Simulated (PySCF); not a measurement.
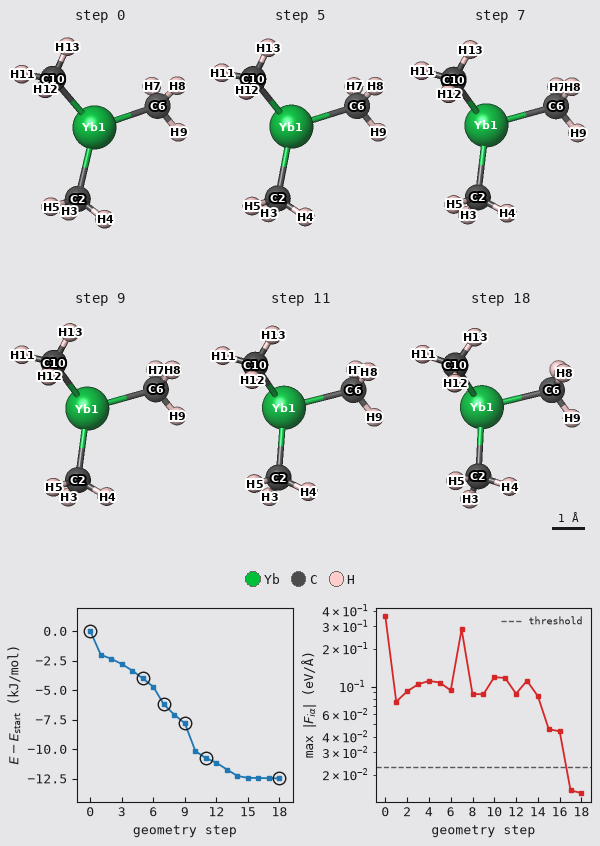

Frames of a relaxation of C₃H₉Yb, marked on the history of the run. A ball-and-stick model, seen at a tilt.

The start is a saddle point found before, displaced along its imaginary mode.

Method: PySCF, RKS BP86, Yb lcecp-1-SVP with ECP59, C def2-SVP, H def2-SVP; non-relativistic Hamiltonian with scalar-relativistic core potentials; density fitting. (symmetry kept (C3))

Question: What happens along the run?

Answer: The atom that moves furthest after the best rigid fit is Yb1 (0.79 Å). Largest moves by element: Yb 0.79 Å, H 0.52 Å, C 0.19 Å. Some distances before and after: Yb1–C10 2.357 → 2.329 Å, C10–H11 1.131 → 1.118 Å. Bond angles that change, for instance: C2–Yb1–C6 119.8° → 107.9°, Yb1–C10–H11 111.4° → 114.9°, Yb1–C10–H12 113.4° → 110.0°. After 18 geometry steps the energy has fallen by 12.5 kJ/mol. The largest force component goes from 0.36 to 0.014 eV/Å. Cost: 4.6 min on 2 threads of Intel(R) Xeon(R) Platinum 8259CL CPU @ 2.50GHz (Skylake/Cascade Lake), with other jobs on the host, peak memory 2.3 GiB. From step 0 to 5: Yb1 moves most (0.19 Å), energy −4.01 kJ/mol. From step 5 to 7: Yb1 moves most (0.31 Å), energy −2.20 kJ/mol. From step 7 to 9: Yb1 moves most (0.06 Å), energy −1.60 kJ/mol. From step 9 to 11: Yb1 moves most (0.21 Å), energy −2.96 kJ/mol. From step 11 to 18: H atoms move most (0.17 Å), energy −1.70 kJ/mol.

```tsv
step	E − E(0), kJ/mol	largest force component, eV/Å
0	0.00	0.3605
1	-2.01	0.0758
2	-2.35	0.0915
3	-2.79	0.1041
4	-3.35	0.1107
5	-4.01	0.1076
6	-4.72	0.0931
7	-6.21	0.2850
8	-7.09	0.0872
9	-7.81	0.0867
10	-10.17	0.1188
11	-10.77	0.1167
12	-11.16	0.0877
13	-11.73	0.1111
14	-12.27	0.0838
15	-12.44	0.0458
16	-12.45	0.0441
17	-12.47	0.0149
18	-12.47	0.0143
```
